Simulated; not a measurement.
BH2ClF2: nudged elastic band

- system: BH2ClF2
- method: RKS PBE0-D4/def2-SVP

It belongs to a series of runs on one base structure; here: band between the two ends. Figures and captions count atoms from 1; the log counts them from 0 in places.

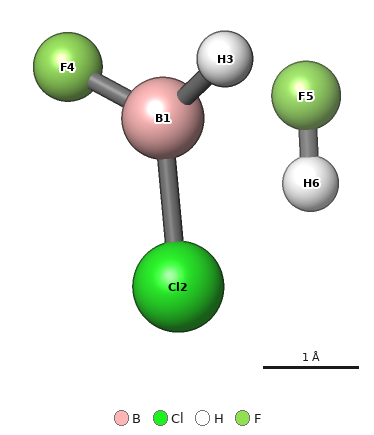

The starting structure (ball-and-stick view, seen at a tilt; atoms are numbered from 1 in the order of the input).

**Input file**
```yaml
crystal:
  periodic: [false, false, false]
  atoms:
    - { symbol: B, position_ang: [-0.000284, 0.198898, 0.112983] }
    - { symbol: Cl, position_ang: [-0.022241, 0.577757, 1.85291] }
    - { symbol: H, position_ang: [1.039053, 0.21388, -0.485152] }
    - { symbol: F, position_ang: [-1.153627, 0.144122, -0.50641] }
    - { symbol: F, position_ang: [0.103222, -2.030088, 0.56766] }
    - { symbol: H, position_ang: [0.041578, -1.833768, 1.473709] }
basis:
  gaussian: { orbitals: def2-SVP }
hamiltonian:
  xc: pbe0
  dispersion: d4
neb:
  order_check: false
  images: 5
  f_tol: 0.03
  max_iterations: 60
  final_atoms:
    - { symbol: B, position_ang: [0.02524605, -0.35341732, -0.46750504] }
    - { symbol: Cl, position_ang: [0.01655151, 0.03700864, 2.58406893] }
    - { symbol: H, position_ang: [1.03111739, 0.27992297, -0.63316019] }
    - { symbol: F, position_ang: [-1.15743562, 0.16187283, -0.70778166] }
    - { symbol: F, position_ang: [0.07476784, -1.62525434, -0.11118329] }
    - { symbol: H, position_ang: [0.01745383, -1.22933179, 2.35126125] }
  initial_path:
    images:
      - { positions_ang: [[-0.000284, 0.198898, 0.112983], [-0.022241, 0.577757, 1.85291], [1.039053, 0.21388, -0.485152], [-1.153627, 0.144122, -0.50641], [0.103222, -2.030088, 0.56766], [0.041578, -1.833768, 1.473709]] }
      - { positions_ang: [[-0.00108436, 0.13588532, 0.07836083], [-0.01517806, 0.37385763, 1.97483393], [1.03515589, 0.15155625, -0.51890927], [-1.15117054, 0.10178477, -0.5542815], [0.09321617, -1.86522428, 0.5415489], [0.04676189, -1.62705868, 1.4941471]] }
      - { positions_ang: [[-0.00188472, 0.07287264, 0.04373867], [-0.00811512, 0.16995826, 2.09675787], [1.03125879, 0.08923249, -0.55266654], [-1.14871409, 0.05944753, -0.602153], [0.08321035, -1.70036057, 0.51543781], [0.05194579, -1.42034937, 1.51458521]] }
      - { positions_ang: [[-0.00268508, 0.00985996, 0.0091165], [-0.00105218, -0.0339411, 2.2186818], [1.02736168, 0.02690874, -0.58642381], [-1.14625763, 0.0171103, -0.65002451], [0.07320452, -1.53549685, 0.48932671], [0.05712968, -1.21364005, 1.53502331]] }
      - { positions_ang: [[0.0066253, -0.11123247, -0.14975735], [0.00481572, -0.01029119, 2.34047751], [1.02861359, 0.11124682, -0.6020026], [-1.14998362, 0.06536448, -0.66927689], [0.07372563, -1.56541601, 0.28915671], [0.0439044, -1.21887063, 1.80710262]] }
      - { positions_ang: [[0.01593567, -0.23232489, -0.30863119], [0.01068361, 0.01335873, 2.46227322], [1.02986549, 0.1955849, -0.6175814], [-1.15370962, 0.11361866, -0.68852927], [0.07424673, -1.59533518, 0.08898671], [0.03067911, -1.22410121, 2.07918193]] }
      - { positions_ang: [[0.02524605, -0.35341732, -0.46750504], [0.01655151, 0.03700864, 2.58406893], [1.03111739, 0.27992297, -0.63316019], [-1.15743562, 0.16187283, -0.70778166], [0.07476784, -1.62525434, -0.11118329], [0.01745383, -1.22933179, 2.35126125]] }
```

Run as:
```bash
dft run input.yaml --threads 2 --pin off --max-ram 3072MiB --backend cpu --events-out ev --progress --plain --runs-dir out
```

**What the program printed**
```
Engine: dft, aarch64-unknown-linux-gnu
Functional definition: PBE0
  parameter a = 0.25
  parameter kappa = 0.804
  parameter beta = 0.06672455060314922
  exchange = (1 - a)*pbe_x(kappa = kappa, mu = beta*pi^2/3) + a*exact_x
  correlation = pbe_c(beta = beta)
726 factors; integrals over basis functions are off by at most 3.4e-4 eV
mean field evaluation 1: about -18647.0109 eV, gradient 3.3e1 eV
mean field evaluation 2: about -18645.7318 eV, gradient 4.6e1 eV
mean field evaluation 4: about -18648.7385 eV, gradient 1.3e0 eV
mean field evaluation 8: about -18648.7837 eV, gradient 4.8e-2 eV
mean field -18648.78374444 eV, -685.3301620085 hartree, gradient 5.0e-5 eV, S^2 0.000000; 0 other end points of the search recorded, 0 dependent functions left out
the calculation of the forces begins
reference -18648.78376327 eV, -685.3301627004 hartree; 21, 21 occupied and 49, 49 virtual orbitals, 726 factors
730 factors; integrals over basis functions are off by at most 8.4e-4 eV
mean field evaluation 16: about -18647.0668 eV, gradient 4.0e1 eV
mean field -18649.43396146 eV, -685.3540570432 hartree, gradient 1.5e-5 eV, S^2 0.000000; 0 other end points of the search recorded, 0 dependent functions left out
[... from here on the field's lines of each further geometry are left out, up to the last ...]
NEB iter   1: max|band force component| = 4.895e0 eV/Å  barrier→ = 1.6541 eV  barrier← = 2.2984 eV  Δτ_max = 0.1984 Å  (171 SCF iters)
NEB iter   2: max|band force component| = 2.213e0 eV/Å  barrier→ = 0.5012 eV  barrier← = 1.1456 eV  Δτ_max = 0.1906 Å  (171 SCF iters)
NEB iter   3: max|band force component| = 2.550e0 eV/Å  barrier→ = 0.3894 eV  barrier← = 1.0338 eV  Δτ_max = 0.0999 Å  (144 SCF iters)
NEB iter   4: max|band force component| = 1.678e0 eV/Å  barrier→ = 0.4132 eV  barrier← = 1.0575 eV  Δτ_max = 0.1033 Å  (144 SCF iters)
NEB iter   5: max|band force component| = 9.090e-1 eV/Å  barrier→ = 0.3350 eV  barrier← = 0.9794 eV  Δτ_max = 0.0719 Å  (145 SCF iters)
NEB iter   6: max|band force component| = 9.741e-1 eV/Å  barrier→ = 0.3133 eV  barrier← = 0.9577 eV  Δτ_max = 0.0342 Å  (147 SCF iters)
NEB iter   7: max|band force component| = 3.935e-1 eV/Å  barrier→ = 0.3009 eV  barrier← = 0.9453 eV  CI = image 2  Δτ_max = 0.0360 Å  (149 SCF iters)
NEB iter   8: max|band force component| = 3.753e-1 eV/Å  barrier→ = 0.3401 eV  barrier← = 0.9845 eV  CI = image 2  Δτ_max = 0.0449 Å  (149 SCF iters)
NEB iter   9: max|band force component| = 1.653e-1 eV/Å  barrier→ = 0.3628 eV  barrier← = 1.0071 eV  CI = image 2  Δτ_max = 0.0150 Å  (149 SCF iters)
NEB iter  10: max|band force component| = 6.143e-2 eV/Å  barrier→ = 0.3624 eV  barrier← = 1.0068 eV  CI = image 2  Δτ_max = 0.0717 Å  (138 SCF iters)
NEB iter  11: max|band force component| = 9.881e-1 eV/Å  barrier→ = 0.3622 eV  barrier← = 1.0066 eV  CI = image 2  Δτ_max = 0.0358 Å  (117 SCF iters)
NEB iter  12: max|band force component| = 4.231e-1 eV/Å  barrier→ = 0.3621 eV  barrier← = 1.0065 eV  CI = image 2  Δτ_max = 0.0355 Å  (117 SCF iters)
NEB iter  13: max|band force component| = 8.931e-1 eV/Å  barrier→ = 0.3621 eV  barrier← = 1.0065 eV  CI = image 2  Δτ_max = 0.0131 Å  (113 SCF iters)
NEB iter  14: max|band force component| = 3.312e-1 eV/Å  barrier→ = 0.3621 eV  barrier← = 1.0065 eV  CI = image 2  Δτ_max = 0.0360 Å  (103 SCF iters)
NEB iter  15: max|band force component| = 1.195e-1 eV/Å  barrier→ = 0.3621 eV  barrier← = 1.0065 eV  CI = image 2  Δτ_max = 0.0324 Å  (110 SCF iters)
NEB iter  16: max|band force component| = 1.039e-1 eV/Å  barrier→ = 0.3621 eV  barrier← = 1.0065 eV  CI = image 2  Δτ_max = 0.0138 Å  (106 SCF iters)
NEB iter  17: max|band force component| = 3.561e-2 eV/Å  barrier→ = 0.3621 eV  barrier← = 1.0065 eV  CI = image 2  Δτ_max = 0.0707 Å  (102 SCF iters)
NEB iter  18: max|band force component| = 2.640e0 eV/Å  barrier→ = 0.3621 eV  barrier← = 1.0065 eV  CI = image 2  Δτ_max = 0.0356 Å  (105 SCF iters)
NEB iter  19: max|band force component| = 8.347e-1 eV/Å  barrier→ = 0.3621 eV  barrier← = 1.0065 eV  CI = image 2  Δτ_max = 0.0728 Å  (99 SCF iters)
NEB iter  20: max|band force component| = 1.006e0 eV/Å  barrier→ = 0.3621 eV  barrier← = 1.0065 eV  CI = image 2  Δτ_max = 0.0315 Å  (101 SCF iters)
NEB iter  21: max|band force component| = 3.284e-1 eV/Å  barrier→ = 0.3621 eV  barrier← = 1.0065 eV  CI = image 2  Δτ_max = 0.0704 Å  (99 SCF iters)
NEB iter  22: max|band force component| = 9.149e-1 eV/Å  barrier→ = 0.3621 eV  barrier← = 1.0065 eV  CI = image 2  Δτ_max = 0.0359 Å  (117 SCF iters)
NEB iter  23: max|band force component| = 1.815e-1 eV/Å  barrier→ = 0.3621 eV  barrier← = 1.0065 eV  CI = image 2  Δτ_max = 0.0352 Å  (108 SCF iters)
NEB iter  24: max|band force component| = 2.313e-1 eV/Å  barrier→ = 0.3621 eV  barrier← = 1.0065 eV  CI = image 2  Δτ_max = 0.0176 Å  (106 SCF iters)
NEB iter  25: max|band force component| = 2.073e-1 eV/Å  barrier→ = 0.3621 eV  barrier← = 1.0065 eV  CI = image 2  Δτ_max = 0.0094 Å  (104 SCF iters)
NEB iter  26: max|band force component| = 3.197e-2 eV/Å  barrier→ = 0.3621 eV  barrier← = 1.0065 eV  CI = image 2  Δτ_max = 0.0057 Å  (99 SCF iters)
the calculation of the forces begins
reference -18649.40802232 eV, -685.3531037976 hartree; 21, 21 occupied and 49, 49 virtual orbitals, 728 factors
727 factors; integrals over basis functions are off by at most 1.2e-3 eV
mean field evaluation 928: about -18648.4191 eV, gradient 6.2e-1 eV
mean field -18648.42003593 eV, -685.3167959672 hartree, gradient 7.6e-5 eV, S^2 0.000000; 1 other end points of the search recorded, 0 dependent functions left out
the calculation of the forces begins
reference -18648.42005451 eV, -685.3167966500 hartree; 21, 21 occupied and 49, 49 virtual orbitals, 727 factors
NEB iter  27: max|band force component| = 2.966e-2 eV/Å  barrier→ = 0.3621 eV  barrier← = 1.0065 eV  CI = image 2  Δτ_max = 0.0000 Å  (215 SCF iters)
```

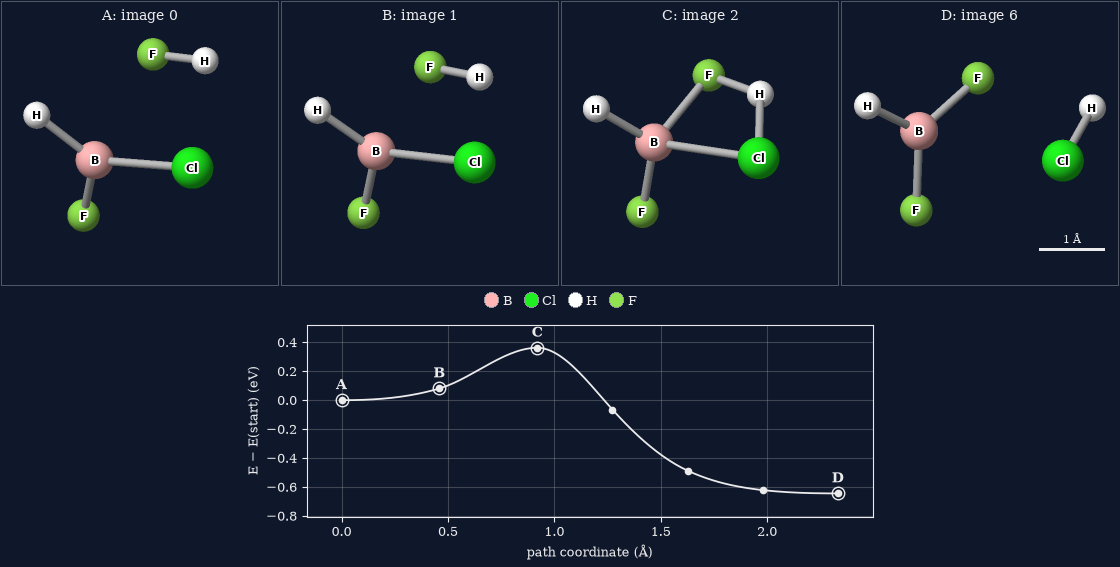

Images of the last band (counted from 0; ball-and-stick, seen at a tilt) above the energy along the path; the line is a cubic interpolation that uses the forces. The highest image is number 2, 0.362 eV above the start and 1.006 eV above the end (the climbing image); the end lies 0.644 eV below the start. The path is 2.33 Å long. The band converged in 27 iterations.

```
Total energy: -18648.49316254 eV, -685.3194833207 hartree
Atom 0 at     0.015408    -0.203075     0.034296 Å, force    -0.000013     0.000017     0.000003 eV/Å
Atom 1 at     0.003963     0.201993     2.026766 Å, force    -0.000003     0.000008    -0.000002 eV/Å
Atom 2 at     1.048434     0.165071    -0.450297 Å, force     0.000001    -0.000002     0.000000 eV/Å
Atom 3 at    -1.157551     0.073046    -0.503656 Å, force     0.000014    -0.000007    -0.000000 eV/Å
Atom 4 at     0.062492    -1.700743     0.420510 Å, force    -0.000006    -0.000006     0.000016 eV/Å
Atom 5 at     0.034954    -1.265492     1.488082 Å, force     0.000006    -0.000011    -0.000017 eV/Å
Dipole moment:     0.140436    -0.164599     0.150136 e Å
this run last wrote the band of iteration 27 to [file]
```

**The last band as extended XYZ (Å, eV, eV/Å)**
```
6
Properties=species:S:1:pos:R:3:forces:R:3 image=0 energy=-18648.85528
B    -0.0003    0.1989    0.1130    0.0135  -0.0007   0.0014
Cl   -0.0222    0.5778    1.8529   -0.0025   0.0032   0.0108
H     1.0391    0.2139   -0.4852   -0.0089  -0.0053  -0.0045
F    -1.1536    0.1441   -0.5064   -0.0038  -0.0003  -0.0080
F     0.1032   -2.0301    0.5677    0.0010   0.0111   0.0046
H     0.0416   -1.8338    1.4737    0.0006  -0.0080  -0.0043
6
Properties=species:S:1:pos:R:3:forces:R:3 image=1 energy=-18648.77419
B     0.0072    0.0027    0.1218   -0.0080   0.2063   0.0879
Cl   -0.0149    0.4038    1.9210   -0.0172   0.1936  -0.1021
H     1.0449    0.1547   -0.4602   -0.0030  -0.0076  -0.0075
F    -1.1543    0.0832   -0.4945    0.0036   0.0162   0.0118
F     0.0822   -1.8220    0.5068    0.0178  -0.1201   0.0802
H     0.0427   -1.5516    1.4209    0.0069  -0.2885  -0.0704
6
Properties=species:S:1:pos:R:3:forces:R:3 image=2 energy=-18648.49314
B     0.0154   -0.2031    0.0343    0.0000   0.0000   0.0000
Cl    0.0040    0.2020    2.0268    0.0000   0.0000   0.0000
H     1.0484    0.1651   -0.4503    0.0000   0.0000   0.0000
F    -1.1576    0.0730   -0.5037    0.0000   0.0000   0.0000
F     0.0625   -1.7007    0.4205    0.0000   0.0000   0.0000
H     0.0350   -1.2655    1.4881    0.0000   0.0000   0.0000
6
Properties=species:S:1:pos:R:3:forces:R:3 image=3 energy=-18648.91998
B     0.0190   -0.3243   -0.0967    0.0177  -0.6035  -0.6452
Cl    0.0173    0.1334    2.1301    0.0256  -0.2898   0.4849
H     1.0475    0.1816   -0.4456   -0.0081   0.0816   0.0202
F    -1.1598    0.0974   -0.5027   -0.0118   0.0579  -0.0273
F     0.0532   -1.6797    0.2586   -0.0098   0.1015  -0.7521
H     0.0304   -1.1376    1.6720   -0.0137   0.6522   0.9195
6
Properties=species:S:1:pos:R:3:forces:R:3 image=4 energy=-18649.34205
B     0.0219   -0.3791   -0.2526    0.0046  -0.1273  -0.3157
Cl    0.0142    0.1052    2.3105    0.0117  -0.0039   0.3403
H     1.0410    0.2157   -0.4596   -0.0114   0.0241  -0.0568
F    -1.1593    0.1157   -0.5374    0.0000   0.0183  -0.0796
F     0.0608   -1.6758    0.0933   -0.0018  -0.0033  -0.2890
H     0.0291   -1.1109    1.8615   -0.0031   0.0920   0.4008
6
Properties=species:S:1:pos:R:3:forces:R:3 image=5 energy=-18649.47664
B     0.0211   -0.3746   -0.3736    0.0289  -0.0042  -0.0525
Cl    0.0131    0.0677    2.4900    0.0022   0.0052   0.0838
H     1.0347    0.2487   -0.5294   -0.0224   0.0021  -0.0406
F    -1.1592    0.1399   -0.6198   -0.0091   0.0165  -0.0472
F     0.0646   -1.6568   -0.0328   -0.0002  -0.0025  -0.0485
H     0.0334   -1.1542    2.0812    0.0005  -0.0171   0.1050
6
Properties=species:S:1:pos:R:3:forces:R:3 image=6 energy=-18649.49963
B     0.0252   -0.3534   -0.4675   -0.0241  -0.0106   0.0112
Cl    0.0166    0.0370    2.5841    0.0010   0.0005   0.0042
H     1.0311    0.2799   -0.6332    0.0085   0.0029  -0.0025
F    -1.1574    0.1619   -0.7078    0.0054   0.0050  -0.0065
F     0.0748   -1.6253   -0.1112    0.0088   0.0008  -0.0042
H     0.0175   -1.2293    2.3513    0.0005   0.0013  -0.0022
```

**Summary**

| quantity | value |
| --- | --- |
| outcome | converged |
| highest image above the start | 0.362 eV |
| highest image above the end | 1.006 eV |
| hardware | 2 threads of Arm Neoverse V2, 24 GiB of memory available, shared host |
| wall time | 2.3 min (CPU time 4.5 min) |
| peak memory | 0.12 GiB |

**Remarks**

Whether the highest image is a saddle point, and of what order, was not checked.
